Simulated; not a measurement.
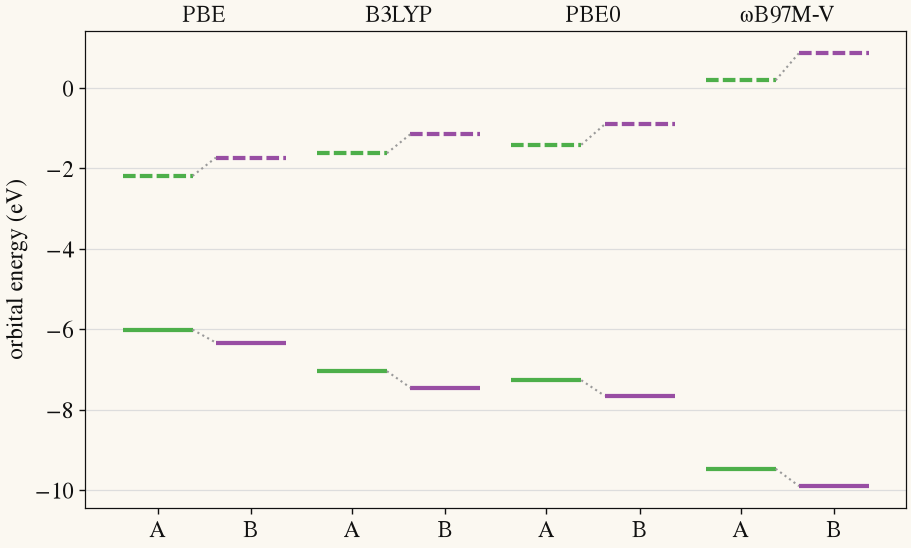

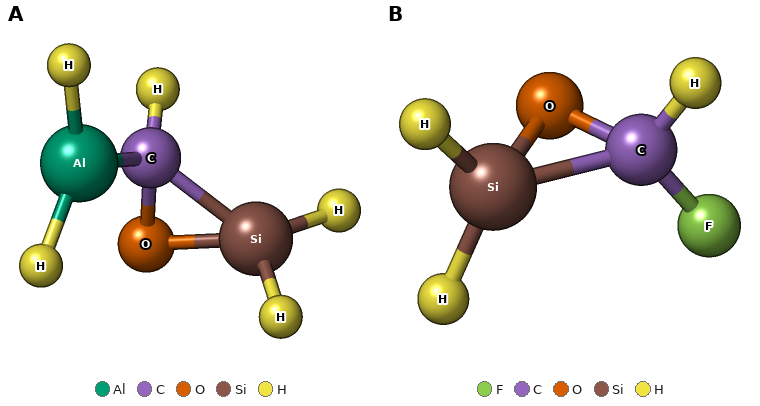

One change: A, CH₅AlOSi (SMILES [AlH2][C@@H]1O[SiH2]1), becomes B, CH₃FOSi (SMILES F[C@H]1O[SiH2]1). AlH₂ on C is replaced by F. HOMO (solid) and LUMO (dashed) computed in def2-TZVPP at PBE0-D4/def2-TZVP geometries, both minima by their frequencies, gas phase. Empty levels above zero depend strongly on the basis.

**What does the change do to HOMO and LUMO?**

PBE: the HOMO falls by 0.32 eV, the LUMO rises by 0.46 eV, and the separation goes from 3.83 to 4.60 eV. B3LYP: the HOMO falls by 0.41 eV, the LUMO rises by 0.47 eV, and the separation goes from 5.42 to 6.30 eV. PBE0: the HOMO falls by 0.39 eV, the LUMO rises by 0.50 eV, and the separation goes from 5.86 to 6.75 eV. ωB97M-V: the HOMO falls by 0.43 eV, the LUMO rises by 0.68 eV, and the separation goes from 9.66 to 10.77 eV.

**Do the functionals agree on the effect?**

They agree on the direction for both levels; the HOMO shift lies between −0.43 and −0.32 eV and the LUMO shift between 0.46 and 0.68 eV, while the separations themselves differ by up to 6.2 eV between functionals.
